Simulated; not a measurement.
## HfO₃: single-point calculation

The run: single-point calculation of HfO₃ (8 atoms in the cell). Method and program: DFT, PBE, plane waves, PAW, no spin polarisation.

The structure was made by swapping elements on the sites of another compound; it need not be a known phase.

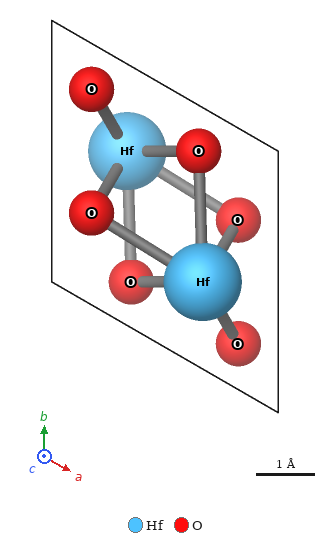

Fig. 1: The input geometry (ball-and-stick view of the cell of the calculation, along the c axis).

**Input**
```yaml
crystal:
  lattice:
    - [4.513711607, 0.0, 0.0]
    - [-2.2568558035, 3.908988917, 0.0]
    - [0.0, 0.0, 4.2263052409]
  atoms:
    - { symbol: Hf, position: [0.3333333333, 0.6666666667, 0.25] }
    - { symbol: Hf, position: [0.6666666667, 0.3333333333, 0.75] }
    - { symbol: O, position: [0.8242930043, 0.6485860087, 0.25] }
    - { symbol: O, position: [0.1757069957, 0.8242930043, 0.75] }
    - { symbol: O, position: [0.3514139913, 0.1757069957, 0.25] }
    - { symbol: O, position: [0.1757069957, 0.3514139913, 0.75] }
    - { symbol: O, position: [0.8242930043, 0.1757069957, 0.25] }
    - { symbol: O, position: [0.6485860087, 0.8242930043, 0.75] }
basis:
  xc_grid: 1
kpoints:
  mp_grid: { grid: [12, 12, 10] }
hamiltonian:
  xc: pbe
scf:
  occupations: { method: gaussian, width: 0.1 }
output:
  forces: true
  eigenvalues: true
  stress: true
accuracy: high
```

Launch command:
```bash
dft run input.yaml --threads 1 --pin off --max-ram 2560MiB --backend cpu --events-out ev --progress --plain --runs-dir out
```

**Output**
```
Engine: dft, aarch64-unknown-linux-gnu
Pseudopotentials: kind: paw
Pseudopotential: Hf, paw, valence charge 26, recommended cutoff 420 eV (normal), Hf.paw
Pseudopotential: O, paw, valence charge 6, recommended cutoff 420 eV (normal), O.paw
Functional definition: PBE
  parameter kappa = 0.804
  parameter beta = 0.06672455060314922
  exchange = pbe_x(kappa = kappa, mu = beta*pi^2/3)
  correlation = pbe_c(beta = beta)
Crystal: 8 atoms, lattice volume = 74.569 Å³
Basis set: ecut = 420 eV, 1461 PW (Γ)
Bands: 53, of which v1, the nominal top of the filled ones, is band 44 counted from 1 (43 counted from 0)
Symmetry: 24 space group operations
Space group: P63/mmc (ITA 194), of the structure as read, at distance tolerance 4.2e-5 Å
k-points: 114 of 1440
Non-local potential: Hf, projectors of the file, l = 0: 3, l = 1: 2, l = 2: 2, l = 3: 3
Non-local potential: O, projectors of the file, l = 0: 2, l = 1: 2, l = 2: 1
PAW form: soft (Blöchl's): semilocal exchange-correlation on the pseudo side does not see the compensation charge
PAW one-centre angular grid: Hf, 590 points (default); XC on 64 Gauss nodes
PAW one-centre angular grid: O, 110 points (default); XC on 64 Gauss nodes
Initial density: superposition of atomic densities (neutral atoms: chi_scale 0, normalization atom), corrected by the library's trained network
Initial wavefunctions: pseudopotential atomic-orbital guess
Functional: x = pbe(κ = 0.804, μ = 0.2195149727645171), c = pbe(β = 0.06672455060314922)
SCF iter   1: F=—  HF=-34845.420297 eV  |F-HF|=—  |Δ(HF+E_count)|=         —  Δρ=7.86e-3  dr2=1.89e-2  ethr=1.77e-3  ⟨swp⟩=5.0  Hψ=18803  notcnv=0  defer=161
preconditioner: auto → Kerker (q_TF=auto, 2.805 Å⁻¹)  [metal: Δε(μ)=0.015 eV  Ē_g=16.414 eV  σ=0.100 eV  W_gap=0.08  n_scr=26 (ndim 8)  ℏωp=39.4 eV  f_vac=0.006  D(μ)=3.49/eV (n_scr^D=26)]
SCF iter   2: F=—  HF=-34845.417589 eV  |F-HF|=—  |Δ(HF+E_count)|=   2.71e-3  Δρ=4.34e-3  dr2=6.26e-3  ethr=2.15e-5  ⟨swp⟩=2.0  Hψ=8556  notcnv=0  defer=184
SCF iter   3: F=—  HF=-34845.416646 eV  |F-HF|=—  |Δ(HF+E_count)|=   9.43e-4  Δρ=6.13e-4  dr2=4.09e-4  ethr=7.11e-6  ⟨swp⟩=2.0  Hψ=9517  notcnv=0  defer=184
SCF iter   4: F=—  HF=-34845.416537 eV  |F-HF|=—  |Δ(HF+E_count)|=   1.09e-4  Δρ=3.51e-4  dr2=7.34e-5  ethr=4.64e-7  ⟨swp⟩=2.0  Hψ=10441  notcnv=0  defer=184
SCF iter   5: F=—  HF=-34845.416517 eV  |F-HF|=—  |Δ(HF+E_count)|=   2.00e-5  Δρ=1.50e-4  dr2=1.25e-5  ethr=8.34e-8  ⟨swp⟩=2.8  Hψ=11733  notcnv=0  defer=184
SCF iter   6: F=—  HF=-34845.416515 eV  |F-HF|=—  |Δ(HF+E_count)|=   2.18e-6  Δρ=3.02e-5  dr2=7.67e-7  ethr=1.42e-8  ⟨swp⟩=2.0  Hψ=10461  notcnv=0  defer=184
SCF iter   7: F=—  HF=-34845.416515 eV  |F-HF|=—  |Δ(HF+E_count)|=   7.55e-8  Δρ=8.80e-6  dr2=1.11e-7  ethr=8.72e-10  ⟨swp⟩=2.7  Hψ=10562  notcnv=0  defer=184
iter 8 met the thresholds in force, and the SCF goes on for the forces or the stress (scf.convergence.dr2_threshold)
SCF iter   8: F=-34845.416515 eV  HF=-34845.416515 eV  |F-HF|=2.11e-9  |Δ(HF+E_count)|=   4.63e-9  Δρ=2.94e-6  dr2=9.25e-9  ethr=1.14e-10  ⟨swp⟩=8.9  Hψ=23279  notcnv=0
SCF iter   9: F=—  HF=-34845.416515 eV  |F-HF|=—  |Δ(HF+E_count)|=   1.31e-9  Δρ=8.05e-7  dr2=5.42e-10  ethr=1.05e-11  ⟨swp⟩=2.0  Hψ=10738  notcnv=0
SCF iter  10: F=-34845.416515 eV  HF=-34845.416515 eV  |F-HF|=2.18e-11  |Δ(HF+E_count)|=  6.55e-11  Δρ=1.71e-7  dr2=1.80e-11  ethr=1.00e-12  ⟨swp⟩=5.0  Hψ=24140  notcnv=0
SCF 1 converged in 10 iterations: F = -34845.416515 eV  dr2 = 1.80e-11
  greatest PAW one-centre occupation: 0.999 electrons in one spin orbital (limit 2), on the Hf atom at site 1 (counted from 0), in its partial waves of l = 3
```

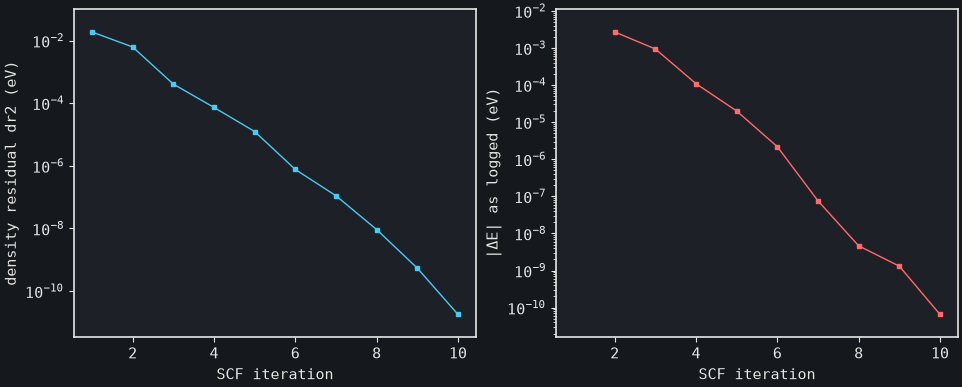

Fig. 2: Convergence of the self-consistent field: density residual dr2 and size of the energy change against the SCF iteration. The residual falls at every step.

```
SCF converged after 10 iterations
Free energy (F): -34845.416515 eV
Harris-Foulkes:  -34845.416515 eV  (|F-HF|=2.18e-11)
Internal energy: -34845.398957 eV  (E = F + TS)
E sigma→0 (E₀):  -34845.407736 eV
Entropy (-TS):   -0.017558 eV (-2.195 meV/atom)
Fermi energy:    16.130443 eV
--- Per-component energies (eV) ---
  E_band       = 141.476905
  E_kinetic    = 1873.981437
  E_local      = -11543.495042  (includes V_loc(G=0)·N_el)
  E_nonlocal   = -2198.169367
  E_hartree    = 5224.179458
  E_xc         = -1037.550544
  E_vxc        = -1090.984423  (∫ρ·V_xc dr)
  E_paw        = -14793.222679  (= ΣΔE_a)
  E_vpaw       = 2651.771414  (= ΣTr[D̂ρ^β])
  E_aug_tail   = 0.013922  (compensation charges beyond the density's cutoff)
  E_ewald      = -12371.136143
  E_smearing   = -0.017558  (= −TS)
  E_closure    = 0.000000  (closes the sum)
  Σ components = -34845.416515   (vs F -34845.416515, Δ=0.00e0)
--- Forces (eV/Å), atoms counted from 1 ---
  atom   1  Hf    -0.00000000     0.00000000     0.00000000
  atom   2  Hf     0.00000000    -0.00000000    -0.00000000
  atom   3  O      0.00000000    -0.00002341     0.00000000
  atom   4  O      0.00002028    -0.00001171     0.00000000
  atom   5  O      0.00002028     0.00001171    -0.00000000
  atom   6  O      0.00000000     0.00002341    -0.00000000
  atom   7  O     -0.00002028     0.00001171     0.00000000
  atom   8  O     -0.00002028    -0.00001171     0.00000000
  max |Σ_I F_I| component: 1.27e-17 eV/Å
--- Stress (GPa, compression-positive) ---
       -0.000691       0.000000      -0.000000
        0.000000      -0.000691      -0.000000
       -0.000000      -0.000000       0.037084
  P = ⅓ Tr σ = 0.0119 GPa (0.119 kbar)
--- Band table (eV; the first three rows and the last of 114) ---
  k-point 0: bands = ["-45.9670", "-45.9370", "-14.7407", "-14.6609", "-14.6609", "-14.4803", "-14.4706", "-14.4706", "-4.3999", "-2.7982", "-1.1637", "-1.1637", "-0.3766", "-0.3766", "4.1125", "4.1125", "4.1210", "4.1229", "4.1289", "4.1301", "4.1301", "4.1365", "4.1365", "4.1374", "4.1374", "4.1525", "4.1540", "4.1744", "9.0731", "10.2061", "10.3328", "11.4953", "11.4953", "12.0450", "12.0450", "12.4852", "12.4852", "13.2226", "13.2226", "14.7291", "14.7751", "15.8686", "16.8662", "16.8662", "16.8948", "16.8948", "20.2981", "20.2981", "20.4407", "20.4407", "21.1024", "21.4441", "21.4441"]
  k-point 1: bands = ["-45.9662", "-45.9377", "-14.7410", "-14.6557", "-14.6557", "-14.4940", "-14.4746", "-14.4746", "-4.3413", "-2.8105", "-1.1525", "-1.1525", "-0.4054", "-0.4054", "4.1119", "4.1119", "4.1198", "4.1209", "4.1251", "4.1251", "4.1295", "4.1377", "4.1377", "4.1399", "4.1399", "4.1534", "4.1540", "4.1739", "9.1320", "9.8574", "10.7201", "11.4324", "11.4324", "11.8659", "11.8659", "12.6459", "12.6459", "13.4972", "13.4972", "14.4155", "14.7999", "15.8396", "16.8590", "16.8590", "16.8877", "16.8877", "20.1912", "20.1912", "20.3343", "20.3343", "21.2177", "21.5676", "21.5676"]
  k-point 2: bands = ["-45.9640", "-45.9397", "-14.7403", "-14.6406", "-14.6406", "-14.5316", "-14.4865", "-14.4865", "-4.1752", "-2.8562", "-1.1180", "-1.1180", "-0.4857", "-0.4857", "4.1103", "4.1103", "4.1162", "4.1163", "4.1178", "4.1178", "4.1314", "4.1383", "4.1383", "4.1430", "4.1430", "4.1517", "4.1574", "4.1728", "9.2950", "9.5807", "11.1003", "11.3125", "11.3125", "11.5694", "11.5694", "13.0467", "13.0467", "13.6579", "14.0417", "14.0417", "14.8712", "15.7546", "16.8404", "16.8404", "16.8677", "16.8677", "19.7118", "19.7118", "20.4301", "20.4301", "21.3955", "21.7097", "21.7097"]
  k-point 113: bands = ["-45.9513", "-45.9513", "-14.8511", "-14.8511", "-14.6077", "-14.6077", "-14.4330", "-14.4330", "-2.3184", "-2.3184", "-1.4626", "-1.4626", "-0.9024", "-0.9024", "4.1183", "4.1183", "4.1238", "4.1238", "4.1321", "4.1321", "4.1343", "4.1343", "4.1435", "4.1435", "4.1766", "4.1766", "4.2000", "4.2000", "9.8408", "9.8408", "10.7283", "10.7283", "11.2248", "11.2248", "12.4541", "12.4541", "13.0781", "13.0781", "13.2986", "13.2986", "14.6254", "14.6254", "14.9196", "14.9196", "15.7093", "15.7093", "20.9319", "20.9319", "20.9479", "20.9479", "22.6171", "22.6171", "22.9923"]
```

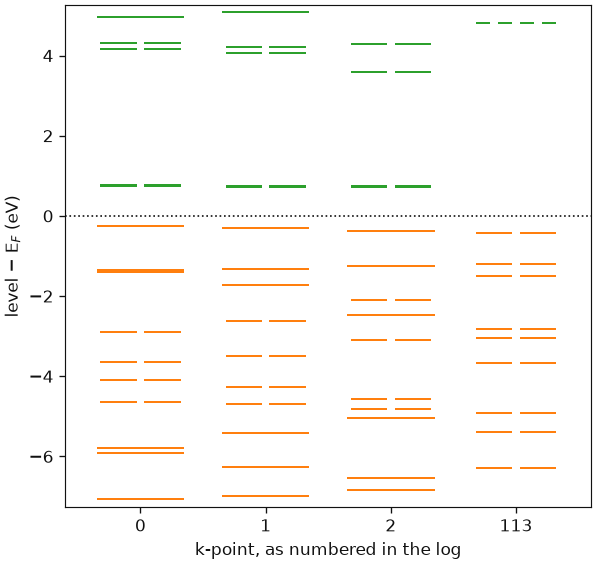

Fig. 3: Kohn–Sham levels near the Fermi level (dotted) at the few k-points that the log prints; levels within 0.02 eV of each other stand side by side. The system is metallic on the full mesh.

**Summary**

- outcome: converged
- space group (tolerance 0.01 Å): P6₃/mmc (194)
- electrons treated: 88
- free energy: −34845.4165 eV
- Fermi energy: 16.130 eV
- gap on the k-point mesh: none (metallic)
- pressure: 0.01 GPa
- largest force (length of the vector): under 0.001 eV/Å
- hardware: 1 thread of Arm Neoverse V1, 24 GiB of memory available, shared host
- wall time: 33 s
- peak memory: 0.56 GiB

**Remarks**

Settings chosen away from the usual ones: accuracy set to high; basis.xc_grid set to 1; basis.ecutwfc removed. Spin–orbit coupling is left out, which matters for Hf.
